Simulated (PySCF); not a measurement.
**C3H14N2OSi3: density, localisation and related maps**

Input file:

```
{"job": {"kind": "nmr", "xc": "PBE0", "basis": "pcSseg-1"}, "charge": 0, "multiplicity": 1}
C     -1.742613     3.006665     0.278100
N     -0.710194     2.064385     0.631563
Si    -1.089760     0.391348     0.865864
Si    -1.997316    -0.752412    -0.947949
Si     0.761705    -0.473361     1.943269
N      1.717787    -1.313901     0.704100
C      1.627569    -1.003035    -0.596275
C      2.501540    -1.806594    -1.531215
O      0.873480    -0.127096    -0.994168
H     -1.428751     4.018217     0.541687
H     -2.638865     2.766463     0.847105
H     -2.003344     2.988891    -0.787805
H      0.142602     2.256974     0.126836
H     -2.131863     0.501358     1.928923
H     -1.694082    -0.225555    -2.281858
H     -3.469877    -0.803336    -0.897752
H     -1.567068    -2.161185    -0.947962
H      0.557677    -1.598304     2.870098
H      1.784976     0.371719     2.581455
H      2.369508    -2.044462     0.943565
H      3.541636    -1.753767    -1.216451
H      2.400981    -1.425983    -2.543872
H      2.189519    -2.850045    -1.507179
```

Command:

```sh
OMP_NUM_THREADS=1 python probes_run.py task.json out
```

Geometry: GFN2-xTB.

Theory: PySCF 2.14.0, PBE0/pcSseg-1, SCF density, gas phase, non-relativistic.

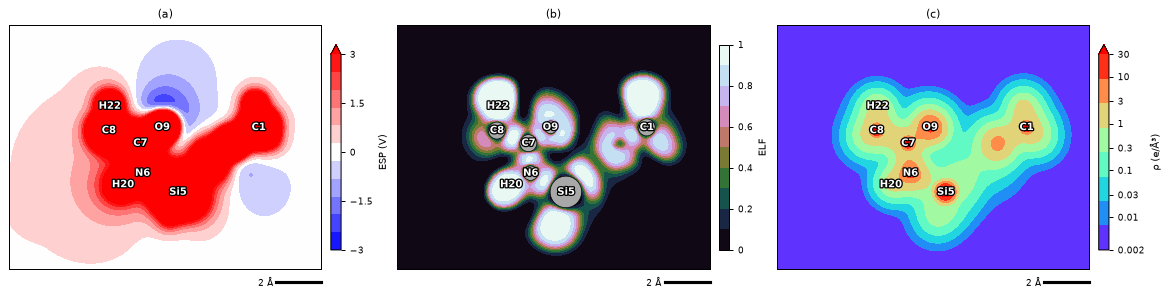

Figure 1. (a) molecular electrostatic potential; (b) electron localisation function; (c) electron density on the plane of atoms C7, C8 and H22. Grey discs cover the atomic cores in the ELF map.

Interpret the plot.

Answer.
- Atoms in the plane: C, Si, N, O and H.
- C–O (1.22 Å): ρ at the midpoint is about 3.2 e/Å³; the ELF peaks at about 0.85 between the atoms; a short, multiple covalent bond.
- C–N (1.34 Å): the density is about 2.4 e/Å³ at the midpoint; the ELF peaks at about 0.90 between the atoms; a covalent bond.
- C–C (1.51 Å): the density is about 1.7 e/Å³ at the midpoint; the ELF peaks at about 0.95 between the atoms, as expected for a shared electron pair.
- N–H (1.01 Å): ρ at the midpoint is about 2.9 e/Å³; the ELF climbs to about 1 towards the hydrogen, as it does in any bond to H: an ordinary covalent bond to hydrogen.
- The ELF also peaks beside O9, away from the bonds: lone-pair regions.
- In this plane, outside the dense part of the molecule, the potential is most negative (−2.2 V) near O9.

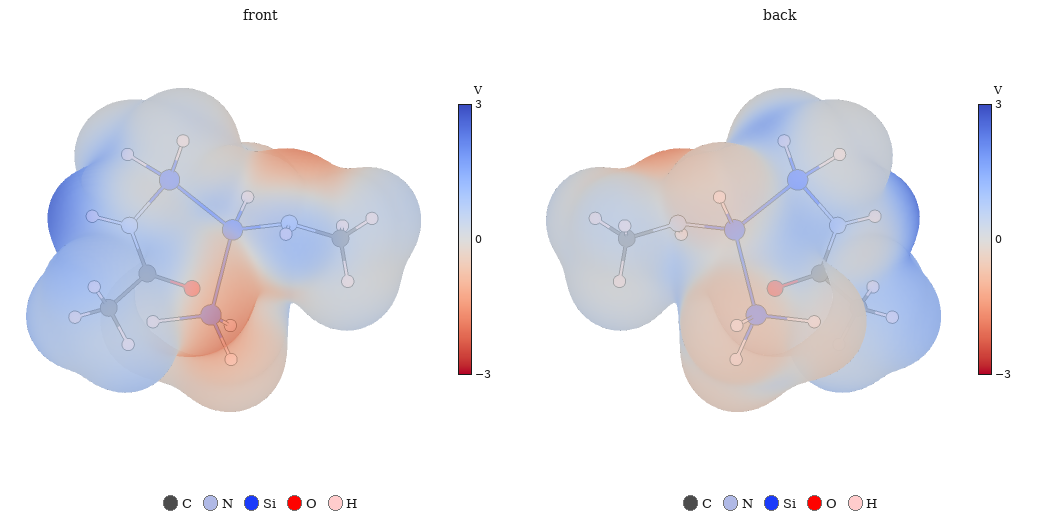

Figure 2. The molecular electrostatic potential painted on the density surface at 0.002 e/bohr³, seen from the front and from behind; red is negative and blue positive.

Describe the electrostatic potential map.

Answer. The most negative region (about −1.6 V, or −37 kcal/mol for a unit charge) lies over O9, the most positive (about +2.2 V, or +51 kcal/mol for a unit charge) over H20. O9 is a likely acceptor of a hydrogen bond.

How polar is the molecule by this calculation?

Answer. Its dipole moment is 3.32 D.

The PBE0/pcSseg-1 NMR shielding run behind this (23 atoms in its input) took 72 s (wall time) on one thread of Arm Neoverse V2, with a peak memory of 1.1 GiB. The host was shared with other jobs.
